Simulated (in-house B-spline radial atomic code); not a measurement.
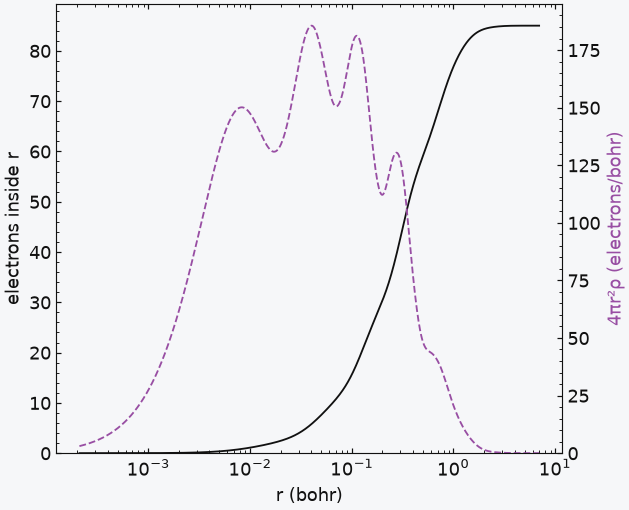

Am¹⁰⁺ (Z = 95, 85 electrons); electrons: [Xe] 4f13 5d10 5f3 5g1 6s2 6p2 (4f5/2: 6, 4f7/2: 7, 5f5/2: 3, 5g7/2: 1, 6p1/2: 2). The calculation used an in-house B-spline radial code at this level: Dirac-Hartree-Fock, average of configuration, Fermi nucleus, basis-set limit.

```
Z = 95
electrons = 85.0
configuration = 1s2 2s2 2p6 3s2 3p6 3d10 4s2 4p6 4d10 4f-6 4f+7 5s2 5p6 5d10 5f-3 5g-1 6s2 6p-2
hamiltonian = dirac
method = hf
spin_polarised = False
nucleus = fermi
rms_radius = 5.9048
mass_number = 243
atomic_mass = 243.061379889
speed_of_light = 137.035999084
```

The plot shows the number of electrons inside radius r (solid) and the radial density 4πr²ρ (dashed).

### What does the plot show?

The count levels off at 85 electrons. Half of them lie within 0.298 bohr, 90 % within 0.983 bohr and 99 % within 1.89 bohr. The radial density has minima at 0.017, 0.070 and 0.20 bohr, where the count stands at 2.1, 10.8 and 30.2; these part the shells that the density resolves.

The run behind this needed 1.7 s of wall time on one thread (processor not recorded).
